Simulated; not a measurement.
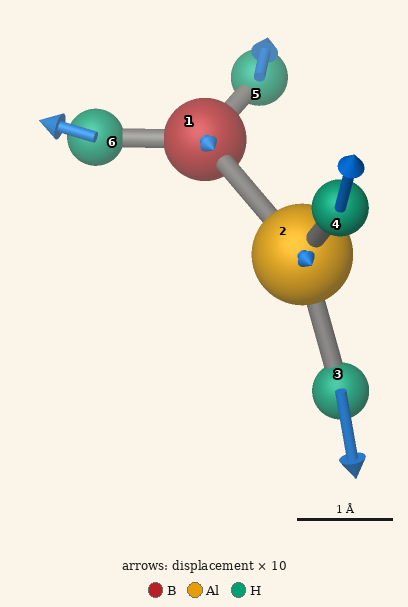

A relaxation of AlBH$_{4}$. The starting structure is drawn; blue arrows show the displacements, magnified 10 times. The two geometries are superimposed by the best rigid fit.

The picture is a ball-and-stick view, seen from a free direction.

All numbers below come from RKS PBE-D4/def2-SVP.

Input
```yaml
crystal:
  periodic: [false, false, false]
  atoms:
    - {symbol: B, position_ang: [0.033071, 0.999810, -0.037134]}
    - {symbol: Al, position_ang: [-0.036883, -1.112451, 0.041162]}
    - {symbol: H, position_ang: [-1.251241, -1.914771, -0.397036]}
    - {symbol: H, position_ang: [1.123019, -1.958335, 0.540669]}
    - {symbol: H, position_ang: [0.414946, 1.545574, -0.974584]}
    - {symbol: H, position_ang: [-0.309516, 1.637209, 0.856654]}
basis:
  gaussian: {orbitals: def2-SVP}
hamiltonian: {xc: pbe, dispersion: d4}
relax: {f_tol: 0.03, max_steps: 250}
```

Launched with:
```bash
dft run in.yaml --threads 2 --pin off --events-out ev --progress --plain --max-ram 4352MiB
```

**Atoms of which element are displaced furthest, and by how much?**

Hydrogen: up to 0.10 Å, against 0.02 Å for aluminium.

**Describe the change and its energy.**

The largest moves after the best rigid fit, 0.10 Å, are those of H3 and H4. By element the largest moves are H 0.10 Å, Al 0.02 Å, B 0.02 Å. Among the contacts that change: Al2–H3 1.520 → 1.610 Å, B1–H5 1.150 → 1.222 Å. Among the angles between lasting bonds that change: H5–B1–H6 118.0° → 114.1°, H3–Al2–H4 114.2° → 117.4°. After 3 geometry steps the energy has fallen by 24.0 kJ/mol. Largest force component: 2 eV/Å at the start, 0.0034 eV/Å at the end.

The run behind this (6 atoms in its input) needed 4.4 s on 2 threads of Intel Xeon Platinum 8259CL. The host was shared, so the time is rough. The program was a development build.
